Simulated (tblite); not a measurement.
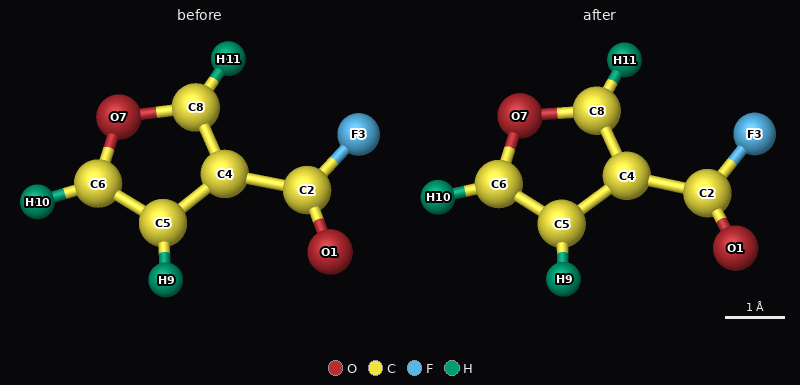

The structure of C5H3FO2 before (left) and after (right) a relaxation, at one scale.

The picture is a ball-and-stick view, seen from a free direction.

Method: GFN2-xTB geometry optimisation, gas phase in tblite. 

What changed between the two?

Answer. After 23 geometry steps the energy has fallen by 0.491 eV. O1 moves most after the best rigid fit: 0.12 Å. Largest moves by element: O 0.12 Å, H 0.09 Å, F 0.07 Å, C 0.06 Å. Among the contacts that change: O1–C2 1.274 → 1.183 Å, C6–O7 1.314 → 1.348 Å, C5–C6 1.386 → 1.356 Å, C4–C5 1.400 → 1.428 Å. Bond angles that change, for instance: O7–C8–H11 126.9° → 118.6°, O1–C2–C4 122.8° → 130.0°, F3–C2–C4 116.4° → 110.9°.

The GFN2-xTB geometry optimisation behind this (11 atoms in its input) took 0.09 s on one thread of Intel Xeon Platinum 8488C, with a peak memory of 0.18 GiB. The host was shared with other jobs, which can slow a run.
